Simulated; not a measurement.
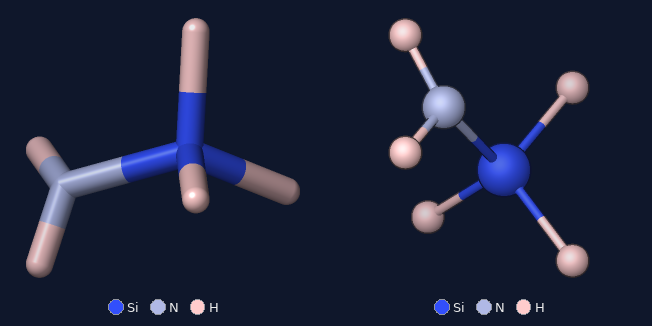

The same structure drawn twice, from different directions.

The computed structure is the end point of a PBE0-D4/def2-TZVP optimisation.

**Give the formula.**

H5NSi, 7 atoms: 5 hydrogen, 1 nitrogen and 1 silicon.

**Give the symmetry (Schoenflies symbol).**

Cs.

**Count the bonded pairs by element.**

3 Si–H, 2 N–H, 1 N–Si. Sticks follow a distance rule.

The parts below concern this one geometry. Atoms keep their numbers from picture to picture.

### Shape

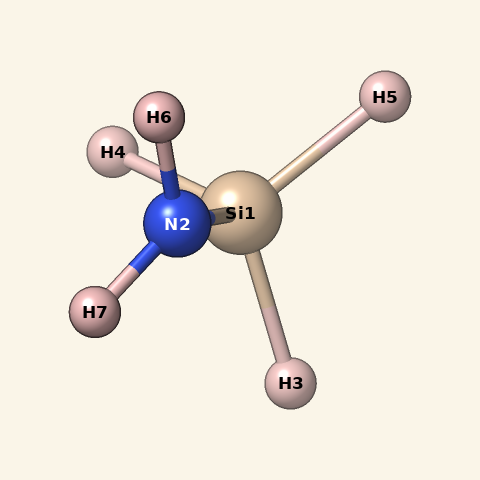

Si1 lies behind N2. The molecule seen a little off the N2–Si1 bond, N2 in front. Atoms fade into the background with distance from the viewer.

**What is the torsion angle H6–N2–Si1–H3? The sign is positive where the front bond must turn clockwise to cover the back bond.**

169°, antiperiplanar (anti).

### Vibrations

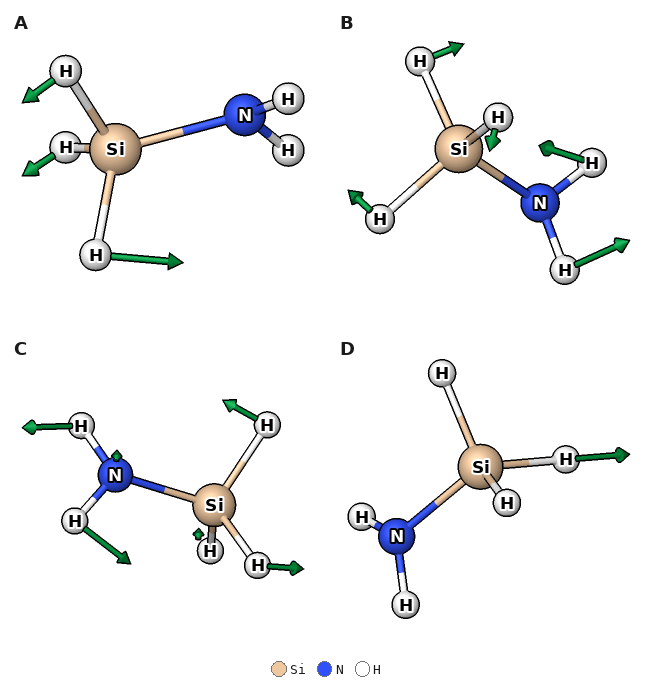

4 normal modes of one molecule or complex, as arrows. Harmonic vibrations computed with RKS PBE0-D4/def2-TZVP at a stationary point of the same level.

**Match the panels to the wavenumbers 174 cm⁻¹, 701 cm⁻¹, 916 cm⁻¹, 2176 cm⁻¹.**

A: 701 cm⁻¹, H–Si–N bending
B: 174 cm⁻¹, a torsion or out-of-plane motion in which bond lengths and bond angles hardly change
C: 916 cm⁻¹, H–N–Si bending
D: 2176 cm⁻¹, Si–H stretching

### Charges

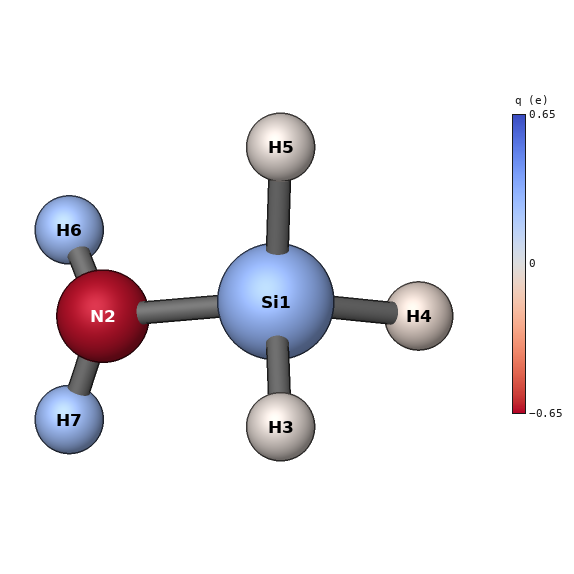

Atoms are coloured by their Mulliken charges. Level of theory: RKS PBE0-D4/def2-TZVP.

**Which atom carries the highest charge (most positive or least negative)?**

Si1 (0.28 e).

**And the lowest?**

N2 (−0.63 e).

Give the Mulliken charges atom by atom.

```csv
atom,value (e)
Si1,0.28
N2,−0.63
H3,−0.03
H4,−0.05
H5,−0.03
H6,0.24
H7,0.24
```

### Dipole moment

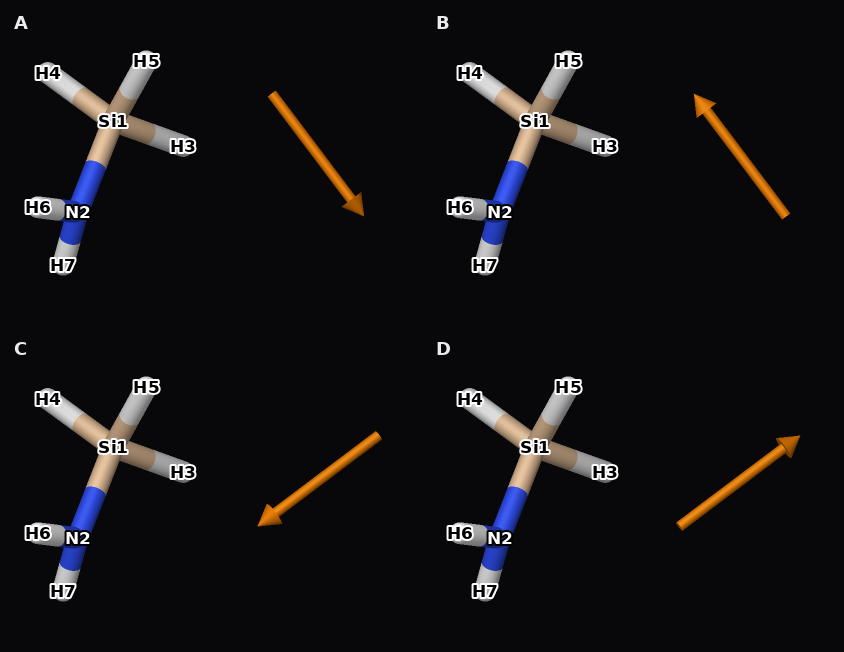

The same molecule four times, each with an arrow. Level of theory: RKS PBE0-D4/def2-TZVP.

**Which arrow points along the dipole moment, from the negative to the positive end?**

C. The dipole moment is 1.37 D; it points from the side of H3, H5 to the side of H6, H7 (the outermost atoms at the two ends).

### Electronic properties

Level of theory: RKS PBE0-D4/def2-TZVPP.

Predict the main results.

- HOMO energy (Kohn–Sham orbital): −7.42 eV
- LUMO energy (Kohn–Sham orbital): 0.34 eV
- HOMO–LUMO gap: 7.76 eV
- dispersion correction: −6.7 kJ/mol

Mulliken values depend strongly on the basis set and can even reverse the polarity of a bond.

Wall time of the runs with 7 atoms in the input: PBE0-D4/def2-TZVPP, 1.1 s; PBE0-D4/def2-TZVP relaxation, 8.5 s; PBE0-D4/def2-TZVP vibrational analysis, 27 s. They ran on 2 threads (processor not recorded). The times give a sense of scale, and aren't a controlled comparison. The program was a development build.
